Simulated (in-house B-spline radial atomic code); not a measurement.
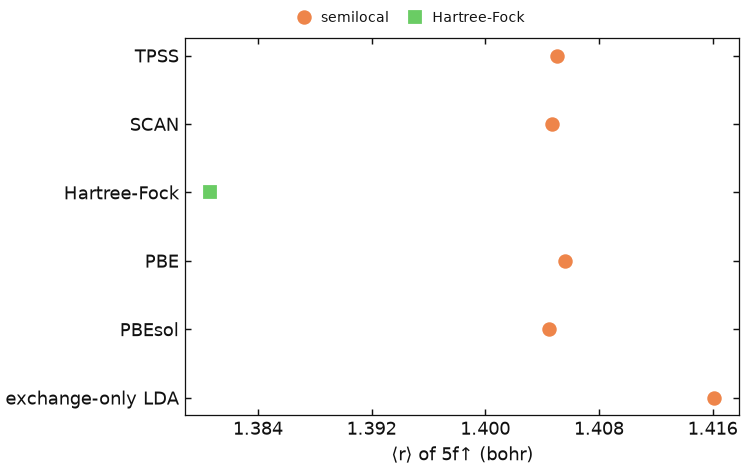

The uranium ion U³⁺ in the configuration [Rn] 5f3 (high spin). All runs are scalar-relativistic, spin-polarised and spherical, computed with an in-house B-spline radial code (spin-free X2C). Hartree-Fock is the average over the configuration. The plot shows the mean radius (bohr) of the 5f up orbital by 6 methods.

How much do the methods differ, and in which order?

The most compact is Hartree-Fock (1.381) and the most diffuse exchange-only LDA (1.416), a spread of 2.5 %. In order (bohr): Hartree-Fock (1.381), PBEsol (1.404), SCAN (1.405), TPSS (1.405), PBE (1.406), exchange-only LDA (1.416).

Cost: 6 timed runs behind this took 0.18 to 0.38 s of wall time each (median 0.27 s), on one thread (processor not recorded).
